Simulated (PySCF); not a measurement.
# C7H9+: a tour of settings, part 2 of 2

PySCF 2.14.0. Atoms count from 0. The steps go on from the part before.

## 6. Spin-spin couplings: LC-wPBE/def2-SVPD

What the job is given:

```
{"job": {"kind": "j", "xc": "LC-wPBE", "basis": "def2-SVPD"}, "charge": 1, "multiplicity": 1}
C      2.222585     0.873798     0.100364
C      1.054163     0.253543    -0.166679
C      0.240589    -0.539751     0.901559
C     -0.271782     0.815902     0.790583
C     -1.464982     0.789018    -0.011031
C     -1.761883    -0.490189    -0.333617
C     -0.788576    -1.437468     0.261885
H      2.528444     1.120357     1.106158
H      2.900345     1.152837    -0.691430
H      0.774339     0.045937    -1.191518
H      0.823054    -0.891295     1.739924
H      0.014073     1.657101     1.399680
H     -2.017797     1.667160    -0.290387
H     -2.598032    -0.814606    -0.927187
H     -0.384737    -2.147763    -0.463460
H     -1.277402    -2.045637     1.031228
```

Method: LC-wPBE/def2-SVPD indirect spin-spin coupling, non-relativistic, gas phase.

The log of the run:

```text
coarse grid: 13184 points
cycle   1  E = -271.3421097985  dE =  1.963e+00  |g| = 3.650e-01  |ddm| = 8.366e+00
cycle   2  E = -271.3782939156  dE = -3.618e-02  |g| = 2.380e-01  |ddm| = 2.172e+00
cycle   3  E = -271.3916020873  dE = -1.331e-02  |g| = 6.069e-02  |ddm| = 1.048e+00
cycle   4  E = -271.3926717657  dE = -1.070e-03  |g| = 2.409e-02  |ddm| = 2.309e-01
cycle   5  E = -271.3928279077  dE = -1.561e-04  |g| = 4.169e-03  |ddm| = 6.894e-02
cycle   6  E = -271.3928419281  dE = -1.402e-05  |g| = 2.356e-03  |ddm| = 3.188e-02
cycle   7  E = -271.3928452365  dE = -3.308e-06  |g| = 8.379e-04  |ddm| = 1.356e-02
final grid: 126808 points
cycle   8  E = -271.4432967533  dE = -3.060e-05  |g| = 3.638e-03  |ddm| = 1.558e-01
cycle   9  E = -271.4432988960  dE = -2.143e-06  |g| = 2.583e-03  |ddm| = 3.310e-02
cycle  10  E = -271.4433005250  dE = -1.629e-06  |g| = 3.898e-04  |ddm| = 8.859e-03
cycle  11  E = -271.4433005741  dE = -4.914e-08  |g| = 2.131e-04  |ddm| = 2.201e-03
cycle  12  E = -271.4433005917  dE = -1.760e-08  |g| = 4.333e-05  |ddm| = 1.062e-03
cycle  13  E = -271.4433005946  dE = -2.854e-09  |g| = 2.370e-05  |ddm| = 4.421e-04
cycle  14  E = -271.4433005951  dE = -5.239e-10  |g| = 1.047e-05  |ddm| = 2.097e-04
converged SCF energy = -271.4433005951

Indirect spin-spin couplings (Hz)
  i      j    bonds     total        FC       PSO       DSO        SD
  0 C    1 C    1    155.324   164.148    -8.994     0.170         -
  0 C    2 C    2     -8.702    -7.989    -0.693    -0.020         -
  0 C    3 C    3     -4.849    -4.417    -0.444     0.012         -
  0 C    4 C    4     -7.655    -7.644     0.048    -0.059         -
  0 C    5 C    4     16.678    16.731     0.021    -0.074         -
  0 C    6 C    3      0.792     0.854     0.011    -0.073         -
  0 C    7 H    1    210.265   210.998    -1.260     0.527         -
  0 C    8 H    1    220.539   221.326    -1.256     0.470         -
  0 C    9 H    2    -10.693    -8.910    -1.333    -0.450         -
  0 C   10 H    3     14.129    14.412    -0.264    -0.019         -
  0 C   11 H    4      1.681     1.770    -0.192     0.103         -
  0 C   12 H    5      2.128     2.186     0.179    -0.238         -
  0 C   13 H    5     -6.566    -6.461     0.219    -0.324         -
  0 C   14 H    4      9.645     9.731     0.125    -0.211         -
  0 C   15 H    4     25.299    25.390     0.257    -0.348         -
  1 C    2 C    1     29.427    29.792    -0.642     0.276         -
  1 C    3 C    2    -11.846   -12.529     0.445     0.238         -
  1 C    4 C    3     -4.155    -4.041    -0.155     0.041         -
  1 C    5 C    3      2.827     2.856    -0.043     0.014         -
  1 C    6 C    2     -3.243    -3.157    -0.124     0.038         -
  1 C    7 H    2    -12.734   -11.097    -1.212    -0.425         -
  1 C    8 H    2     -4.058    -2.345    -1.289    -0.423         -
  1 C    9 H    1    221.091   220.317    -0.285     1.059         -
  1 C   10 H    2    -10.278   -10.183     0.013    -0.108         -
  1 C   11 H    3     -1.833    -1.915     0.127    -0.045         -
  1 C   12 H    4      0.762     0.810     0.177    -0.225         -
  1 C   13 H    4     -1.409    -1.324     0.200    -0.285         -
  1 C   14 H    3     -0.047    -0.051    -0.112     0.115         -
  1 C   15 H    3     -5.696    -5.544     0.249    -0.401         -
  2 C    3 C    1     56.968    61.417    -4.717     0.269         -
  2 C    4 C    2      2.734     3.018    -0.297     0.014         -
  2 C    5 C    2      2.996     3.516    -0.550     0.030         -
  2 C    6 C    1     82.454    83.379    -1.193     0.267         -
  2 C    7 H    3      6.441     6.489    -0.095     0.047         -
  2 C    8 H    3      9.065     9.276     0.197    -0.407         -
  2 C    9 H    2     -2.520    -2.565     0.126    -0.081         -
  2 C   10 H    1    226.062   225.244    -0.264     1.081         -
  2 C   11 H    2      1.822     2.561    -0.415    -0.323         -
  2 C   12 H    3      7.535     7.766     0.293    -0.524         -
  2 C   13 H    3      6.241     6.436     0.291    -0.485         -
  2 C   14 H    2     -5.541    -5.468     0.012    -0.085         -
  2 C   15 H    2      2.238     2.203     0.039    -0.004         -
  3 C    4 C    1    104.777   108.044    -3.524     0.258         -
  3 C    5 C    2      5.689     5.808    -0.126     0.007         -
  3 C    6 C    2      3.807     4.147    -0.360     0.020         -
  3 C    7 H    4      3.500     3.438    -0.034     0.096         -
  3 C    8 H    4      3.433     3.561     0.186    -0.314         -
  3 C    9 H    3     -0.517    -0.780     0.312    -0.049         -
  3 C   10 H    2      0.774     1.543    -0.481    -0.289         -
  3 C   11 H    1    228.991   229.081    -1.062     0.972         -
  3 C   12 H    2      7.401     8.110    -0.409    -0.301         -
  3 C   13 H    3     10.350    10.728     0.158    -0.536         -
  3 C   14 H    3      5.417     5.656     0.189    -0.428         -
  3 C   15 H    3      5.623     5.764     0.130    -0.270         -
  4 C    5 C    1    154.024   162.804    -8.992     0.213         -
  4 C    6 C    2     -1.150    -0.803    -0.343    -0.004         -
  4 C    7 H    5      2.980     3.063     0.168    -0.251         -
  4 C    8 H    5      3.042     3.102     0.169    -0.229         -
  4 C    9 H    4      0.465     0.358    -0.110     0.217         -
  4 C   10 H    3      8.277     8.533     0.256    -0.512         -
  4 C   11 H    2      1.018     1.645    -0.340    -0.287         -
  4 C   12 H    1    222.835   222.264    -0.316     0.887         -
  4 C   13 H    2     -2.323    -0.711    -1.144    -0.469         -
  4 C   14 H    3     11.277    11.566     0.150    -0.439         -
  4 C   15 H    3     12.358    12.620     0.083    -0.345         -
  5 C    6 C    1     81.675    83.554    -2.112     0.233         -
  5 C    7 H    5     -6.354    -6.233     0.179    -0.300         -
  5 C    8 H    5     -6.456    -6.378     0.168    -0.245         -
  5 C    9 H    4      2.458     2.330    -0.138     0.266         -
  5 C   10 H    3      0.583     0.828     0.241    -0.486         -
  5 C   11 H    3      8.144     8.549     0.140    -0.545         -
  5 C   12 H    2     -3.192    -1.527    -1.169    -0.496         -
  5 C   13 H    1    220.752   220.952    -0.997     0.797         -
  5 C   14 H    2    -14.140   -13.913    -0.086    -0.140         -
  5 C   15 H    2    -26.218   -26.119     0.003    -0.103         -
  6 C    7 H    4      0.597     0.666     0.199    -0.268         -
  6 C    8 H    4      0.723     0.800     0.197    -0.273         -
  6 C    9 H    3      3.737     3.652    -0.137     0.222         -
  6 C   10 H    2      2.710     2.892     0.033    -0.215         -
  6 C   11 H    3      5.179     5.353     0.325    -0.499         -
  6 C   12 H    3     10.175    10.396     0.318    -0.538         -
  6 C   13 H    2      4.156     4.557    -0.088    -0.314         -
  6 C   14 H    1    161.383   159.904     0.552     0.927         -
  6 C   15 H    1    164.051   162.495     0.631     0.925         -
  7 H    8 H    2    -11.088   -10.122     2.577    -3.543         -
  7 H    9 H    3     13.841    15.204     1.737    -3.100         -
  7 H   10 H    4     -4.089    -4.355    -0.675     0.941         -
  7 H   11 H    5      0.673     0.296    -0.872     1.250         -
  7 H   12 H    6     -1.105    -0.862     0.707    -0.950         -
  7 H   13 H    6      2.231     2.586     0.894    -1.249         -
  7 H   14 H    5     -3.969    -3.694     0.751    -1.027         -
  7 H   15 H    5     -9.667    -9.425     0.749    -0.991         -
  8 H    9 H    3     10.252    10.536     0.151    -0.435         -
  8 H   10 H    4     -4.946    -4.445     0.956    -1.457         -
  8 H   12 H    6     -1.091    -0.871     0.593    -0.813         -
  8 H   13 H    6      2.370     2.638     0.706    -0.974         -
  8 H   14 H    5     -3.951    -3.776     0.494    -0.669         -
  8 H   15 H    5     -9.978    -9.633     0.952    -1.297         -
  9 H   10 H    3      2.971     3.666     1.727    -2.422         -
  9 H   11 H    4     -0.677    -0.111     1.537    -2.103         -
  9 H   13 H    5     -1.011    -0.871     0.264    -0.403         -
  9 H   14 H    4      1.528     1.125    -0.930     1.334         -
  9 H   15 H    4      3.703     4.120     1.237    -1.654         -
 10 H   11 H    3      4.298     4.555     0.497    -0.754         -
 10 H   12 H    4     -0.720    -0.102     1.480    -2.097         -
 10 H   13 H    4      1.994     2.568     1.468    -2.042         -
 10 H   14 H    3     -2.624    -2.259     0.915    -1.280         -
 10 H   15 H    3     -3.485    -3.499     0.124    -0.109         -
 11 H   12 H    3      2.637     2.829     0.497    -0.689         -
 11 H   13 H    4     -0.202     0.501     1.389    -2.092         -
 11 H   14 H    4     -0.157     0.461     1.547    -2.164         -
 11 H   15 H    4     -0.755    -0.292     1.110    -1.573         -
 12 H   13 H    3      5.958     6.395     0.593    -1.030         -
 12 H   14 H    4     -3.263    -2.662     1.371    -1.971         -
 12 H   15 H    4     -4.903    -4.327     1.281    -1.857         -
 13 H   14 H    3      4.440     4.609     0.586    -0.754         -
 13 H   15 H    3      7.180     7.436     0.761    -1.017         -
 14 H   15 H    2    -29.899   -29.585     1.666    -1.981         -
```

It took 73 s on 1 thread of Arm Neoverse V1, shared host; peak memory 1 GiB.

A normal end doesn't make this result sound: the reference is near a triplet instability, so Fermi-contact and spin-dipole terms are unreliable. Its HOMO lies at -14.77 eV, against -12.36 eV in step 2 (PBE0/pcSseg-1), a different level, so the two don't compare directly.

## 7. Run by run: NMR shifts

Shifts (ppm) of some atoms, chosen among heavy atoms and hydrogens apart, with basis size and wall time:

| run | C0 | C5 | C4 | C3 | C1 | H7 | H9 | functions | time |
| --- | --- | --- | --- | --- | --- | --- | --- | --- | --- |
| PBE0/pcSseg-1 | 212.3 | 185.9 | 144.2 | 127.7 | 110.3 | 8.57 | 3.05 | 164 | 29 s |
| PBE0/6-31G | 196.9 | 172.6 | 135.0 | 120.9 | 103.0 | 9.11 | 3.70 | 81 | 8.2 s |
| mPW1PW91/6-311G** | 207.4 | 183.2 | 142.5 | 127.0 | 109.6 | 8.51 | 3.28 | 180 | 26 s |

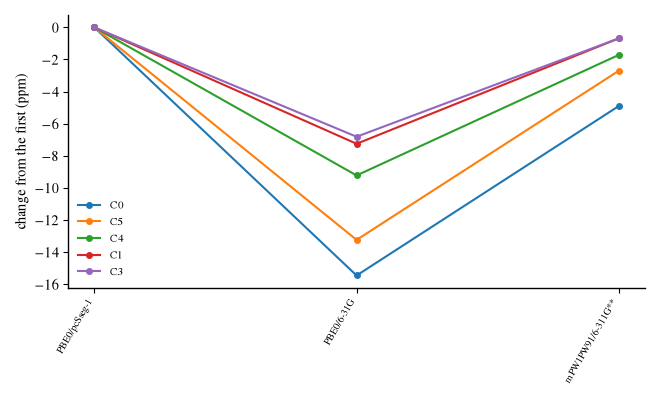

How five of the tabulated atoms move from run to run.

## 8. Outcome

This closing draws on all 2 parts.

| quantity | value |
| --- | --- |
| ¹³C shifts against TMS (PBE0/pcSseg-1) | 212.3, 185.9, 144.2, 127.7, 110.3, 77.3, 50.1 ppm |
| ¹H shifts against TMS (PBE0/pcSseg-1) | 9.20, 8.57, 8.52, 7.48, 6.99, 5.27, 4.08, 3.82, 3.05 ppm |
| lowest singlet (PBE0/def2-SVPD) | 4.17 eV (298 nm), f = 0.304 |
| lowest triplet | 2.27 eV |
| range of the shift of C0 | 196.9 to 212.3 ppm |
| property runs in this session | 5, of which 0 failed and 1 gave unsound results |

In words: Single values in the summary come from the first sound run of each kind (PBE0/pcSseg-1; PBE0/def2-SVPD), which need not be the best level. The structure rearranged or came apart on optimisation; the results belong to the end geometry, not to the formula as drawn. Shifts at one fixed geometry are not the observed spectrum, which averages over the motion. At PBE0/pcSseg-1: Shielding is most anisotropic at C0 (span 348 ppm, paramagnetic term -278 ppm). By nearest atom (PBE0/pcSseg-1), the HOMO sits on C4, C5 about 26 % each; C0 14 % and the LUMO on C0 32 %; C3 17 %. The first singlet state (HOMO→LUMO 0.95) lies at 4.17 eV and is bright. The lowest triplet lies 1.89 eV below the lowest singlet (triplets in Tamm-Dancoff, singlets in full TDDFT). In ppm, C0 moves most: its shift spreads over 15.5 ppm, from 196.9 (PBE0/6-31G) to 212.3 (PBE0/pcSseg-1).
